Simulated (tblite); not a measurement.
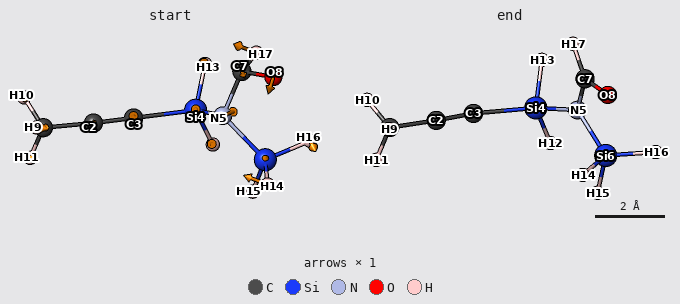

The structure of C$_{4}$H$_{9}$NOSi$_{2}$ (charge −1, multiplicity 2) before (left) and after (right) a relaxation, at one scale. The orange arrows give the displacements, at their true length.

A ball-and-stick model, seen at a tilt.

The calculation used GFN2-xTB geometry optimisation, gas phase in tblite 0.8.0. 

### Describe what moved and what it gained.

Over 114 geometry steps the energy falls by 40.1 kcal/mol. The atom that moves furthest after the best rigid fit is an H atom (1.00 Å). Largest moves by element: H 1.00 Å, N 0.85 Å, O 0.56 Å, C 0.45 Å, Si 0.39 Å. Some distances before and after: O–Si 2.817 → 2.079 Å, C–Si 2.699 → 2.323 Å, Si–Si 2.930 → 3.253 Å, C–N 1.449 → 1.336 Å. Among the angles between lasting bonds that change: Si–N–Si 110.5° → 134.2°, C–Si–N 107.3° → 126.9°, Si–N–C 107.9° → 126.7°.

Run time: the GFN2-xTB geometry optimisation behind this (17 atoms in its input) took 1.1 s (wall time) on one thread of Arm Neoverse V1, with a peak memory of 0.18 GiB. The host was shared with other jobs.
